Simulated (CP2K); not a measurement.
# C2H7BFN (SMILES BC(C)(N)F) at PM6

What is the vertical ionisation energy of C2H7BFN at PM6? 

The results are computed with CP2K 2026.2.

4 further runs of the same task are left out: 4 set aside as unsound or not needed.

## (1) The structure to begin with

C2H7BFN has 12 atoms, charge 0, and is taken as a singlet. As SMILES, `BC(C)(N)F`. The coordinates come from a GFN2-xTB relaxation. This is one conformer, not always the lowest.

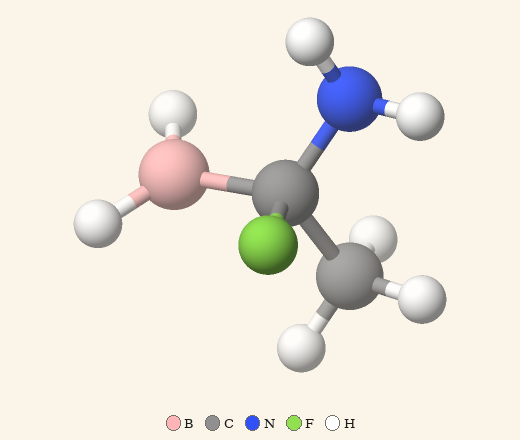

Viewed from a chosen angle; boron pink, carbon grey, nitrogen blue, fluorine green, hydrogen white.

## (2) A single-point energy at PM6

The input, molecule.xyz:

```xyz
12

B     -0.792970     1.211070    -0.599640
C      0.140980    -0.038010    -0.308370
C      0.556820     0.048150     1.169150
N     -0.449000    -1.309540    -0.558020
F      1.374920     0.057440    -1.050130
H     -1.915250     1.135830    -0.301740
H     -0.331020     2.181190    -1.049940
H      0.984090     1.023060     1.387150
H      1.304140    -0.716800     1.373680
H     -0.312840    -0.120980     1.795310
H     -0.749520    -1.404600    -1.519690
H      0.189650    -2.066810    -0.337750
```

The input, mol.inp:

```
&GLOBAL
 PROJECT_NAME mol
 RUN_TYPE ENERGY
 PRINT_LEVEL MEDIUM
&END GLOBAL

&FORCE_EVAL
 METHOD QS
 &DFT
  # Quickstep
  &QS
   METHOD PM6
   EPS_DEFAULT 1.0E-10
   &SE
    &COULOMB
     CUTOFF [angstrom] 50
     RC_RANGE [angstrom] 0
    &END COULOMB
    &EXCHANGE
     CUTOFF [angstrom] 50
     RC_RANGE [angstrom] 0
    &END EXCHANGE
   &END SE
  &END QS
  &POISSON
   PERIODIC NONE
   POISSON_SOLVER ANALYTIC
  &END POISSON
  # SCF settings
  &SCF
   SCF_GUESS ATOMIC
   EPS_SCF 1.0E-07
   MAX_SCF 30
   &OT
    MINIMIZER CG
    PRECONDITIONER FULL_SINGLE_INVERSE
   &END OT
   &OUTER_SCF
    EPS_SCF 1.0E-07
    MAX_SCF 8
   &END OUTER_SCF
  &END SCF
  # extra output
  &PRINT
   &MOMENTS
    PERIODIC F
    REFERENCE COM
    MAX_MOMENT 1
   &END MOMENTS
   &MO_CUBES
    NLUMO 3
    NHOMO -1
    WRITE_CUBE F
   &END MO_CUBES
   &HIRSHFELD OFF
   &END HIRSHFELD
  &END PRINT
 &END DFT
 # structure
 &SUBSYS
  &CELL
   ABC 19.3 20.2 19.3
   PERIODIC NONE
  &END CELL
  &TOPOLOGY
   COORD_FILE_NAME molecule.xyz
   COORD_FILE_FORMAT XYZ
   &CENTER_COORDINATES
   &END CENTER_COORDINATES
  &END TOPOLOGY
 &END SUBSYS
&END FORCE_EVAL
```

The run is started by

```sh
$ OMP_NUM_THREADS=1 cp2k.psmp mol.inp > mol.out
```

Log (excerpt; [...] marks lines left out):

```text
CP2K| version string:                                       CP2K version 2026.2
[...]
 GLOBAL| Method name                                                        CP2K
[...]
 GLOBAL| Run type                                                         ENERGY
[...]
                             - Atoms:                                         12
[...]
                             - Spherical basis functions:                     27
[...]
 Number of electrons:                                                         30
[...]
     1 OT CG       0.80E-01    0.0     0.26726897       -32.7159725003 -3.27E+01
[...]
    15 OT CG       0.26E+00    0.0     0.00000006       -38.4311418275 -8.31E-13
  *** SCF run converged in    15 steps ***
  Core-core repulsion energy [eV]:                           2344.79381452146572
  Core Hamiltonian energy [eV]:                             -1703.89492023593175
  Two-electron integral energy [eV]:                        -3373.32689319708788
  Electronic energy [eV]:                                   -3390.55836683447569
  Total energy [eV]:                                        -1045.76455231300997
  Atomic reference energy [eV]:                              1044.01785526723620
  Heat of formation [kcal/mol]:                               -40.27979396326222
[...]
 SE_DIPOLE| Moment [Debye]          0.65316029       0.16007320      -0.46948550
 SE_DIPOLE| Derivative [a.u.]       0.00000000       0.00000000       0.00000000
 *** WARNING in qs_scf_post_se.F:140 :: Printing of MO cube files not ***
 *** implemented for Semi-Empirical method.                           ***
 ENERGY| Total FORCE_EVAL ( QS ) energy [hartree]            -38.431141827468799
[...]
```

Wall time 1.1 s (1 thread of Arm Neoverse N1, shared host); peak memory 0.14 GiB.

## (3) The doublet cation, same level

molecule.xyz is that of step 2.

The input, qs.inp:

```
&GLOBAL
    PROJECT qs
    RUN_TYPE ENERGY
    PRINT_LEVEL MEDIUM
&END GLOBAL
&FORCE_EVAL
    METHOD QUICKSTEP
    &DFT
        CHARGE 1
        MULTIPLICITY 2
        UNRESTRICTED_KOHN_SHAM T
        # Quickstep
        &QS
            METHOD PM6
            EPS_DEFAULT 1.0E-10
            &SE
                &COULOMB
                    CUTOFF [angstrom] 50
                    RC_RANGE [angstrom] 0
                &END COULOMB
                &EXCHANGE
                    CUTOFF [angstrom] 50
                    RC_RANGE [angstrom] 0
                &END EXCHANGE
            &END SE
        &END QS
        &POISSON
            PERIODIC NONE
            POISSON_SOLVER ANALYTIC
        &END POISSON
        &SCF
            SCF_GUESS ATOMIC
            EPS_SCF 1.0E-07
            MAX_SCF 50
            &OT ON
                MINIMIZER DIIS
                PRECONDITIONER FULL_ALL
            &END OT
            &OUTER_SCF
                EPS_SCF 1.0E-07
                MAX_SCF 8
            &END OUTER_SCF
        &END SCF
        &PRINT
            &MOMENTS
                PERIODIC F
                REFERENCE COM
                MAX_MOMENT 1
            &END MOMENTS
            &MO_CUBES
                NLUMO 5
                NHOMO -1
                WRITE_CUBE F
            &END MO_CUBES
            &HIRSHFELD OFF
            &END HIRSHFELD
        &END PRINT
    &END DFT
    # atoms, cell and kinds
    &SUBSYS
        # vacuum box
        &CELL
            ABC [angstrom] 19.3 20.2 19.3
            PERIODIC NONE
        &END CELL
        &TOPOLOGY
            COORD_FILE_NAME molecule.xyz
            COORD_FILE_FORMAT XYZ
            &CENTER_COORDINATES
            &END CENTER_COORDINATES
        &END TOPOLOGY
    &END SUBSYS
&END FORCE_EVAL
```

The run is started by

```sh
$ OMP_NUM_THREADS=1 cp2k.psmp -i qs.inp > qs.out 2>&1
```

Log (excerpt; [...] marks lines left out):

```text
CP2K| version string:                                       CP2K version 2026.2
[...]
 GLOBAL| Method name                                                        CP2K
[...]
 GLOBAL| Run type                                                         ENERGY
[...]
                             - Atoms:                                         12
[...]
                             - Spherical basis functions:                     27
[...]
 Number of electrons:                                                         15
[...]
     1 OT DIIS     0.15E+00    0.0     0.15750495       -32.3944059100 -3.24E+01
[...]
    17 OT DIIS     0.15E+00    0.0     0.00000006       -38.0773120298 -4.19E-12
  *** SCF run converged in    17 steps ***
  Core-core repulsion energy [eV]:                           2344.79381452146572
  Core Hamiltonian energy [eV]:                             -1648.88440162201550
  Two-electron integral energy [eV]:                        -3464.09153353882039
  Electronic energy [eV]:                                   -3380.93016839142547
  Total energy [eV]:                                        -1036.13635386995998
  Atomic reference energy [eV]:                              1044.01785526723620
  Heat of formation [kcal/mol]:                               181.75175435922603
[...]
 SE_DIPOLE| Moment [Debye]          2.81966305       4.00066358       0.42013293
 SE_DIPOLE| Derivative [a.u.]       0.00000000       0.00000000       0.00000000
 *** WARNING in qs_scf_post_se.F:140 :: Printing of MO cube files not ***
 *** implemented for Semi-Empirical method.                           ***
 ENERGY| Total FORCE_EVAL ( QS ) energy [hartree]            -38.077312029844222
[...]
```

It took 2 s on 1 thread of Arm Neoverse N1, shared host; peak memory 0.14 GiB.

## (4) What came out

At PM6:

| quantity | value |
| --- | --- |
| singlet C2H7BFN: total energy | -38.43114 Eh |
| singlet C2H7BFN: dipole moment | 0.82 D |
| singlet C2H7BFN: heat of formation | -40.3 kcal/mol |
| doublet cation: total energy | -38.07731 Eh |
| doublet cation: heat of formation | 181.8 kcal/mol |
| vertical ionisation energy (to the doublet cation) | 9.628 eV |

The vertical ionisation energy comes to 9.63 eV (222 kcal/mol).
